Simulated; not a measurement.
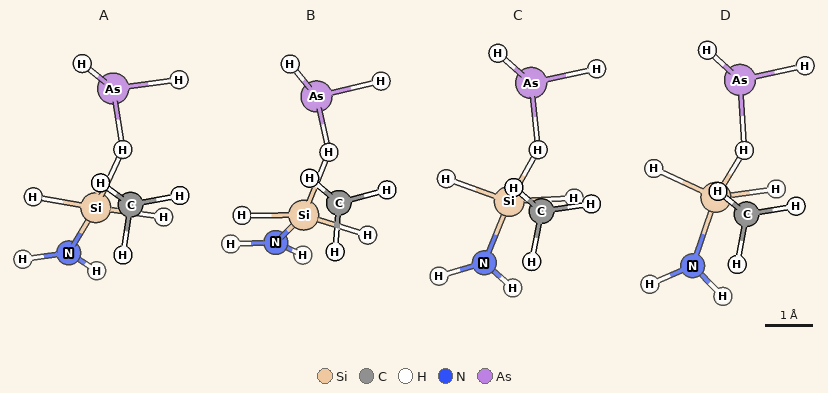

4 geometries from one constrained relaxation of CH$_{10}$AsNSi, in shuffled order. Style: ball-and-stick. Shown from a free direction.

The reaction that was planned forms Si1–As7, C2–H6 and breaks Si1–C2, H6–As7 (atoms numbered from 1 in input order).

The calculation used an electronic-structure code, RKS PBE0-D4/def2-SVP. Settings: held fixed: the distance between atoms 1 (Si) and 7 (As), the distance between atoms 2 (C) and 6 (H), the distance between atoms 1 (Si) and 2 (C), the distance between atoms 6 (H) and 7 (As), counting from 1; force threshold 0.04 eV/Å; at most 150 steps.

> Order the frames from highest to lowest energy.

B, A, C, D. They are steps 0, 6, 9, 14, at +0.355 eV, +0.173 eV, +0.054 eV relative to the last. An H atom moves most after the best rigid fit: 1.27 Å. Largest moves by element: H 1.27 Å, N 0.67 Å, As 0.55 Å, Si 0.51 Å, C 0.42 Å. Some distances before and after: H–Si 1.762 → 1.790 Å, As–H 1.509 → 1.527 Å, H–Si 1.472 → 1.490 Å, C–H 1.088 → 1.099 Å. Among the angles between lasting bonds that change: H–Si–H 158.0° → 143.0°, H–As–H 76.2° → 86.0°, H–As–H 77.1° → 86.0°. Over 13 accepted moves (14 points after the start) the energy falls by 0.355 eV. Largest force component left free by the constraints: 0.62 eV/Å at the start, 0.015 eV/Å at the end. The line search rejected the trial step at point 3 of the run, counted from 0. Cost: 29 s on 8 threads of Arm Neoverse V1 (shared host).
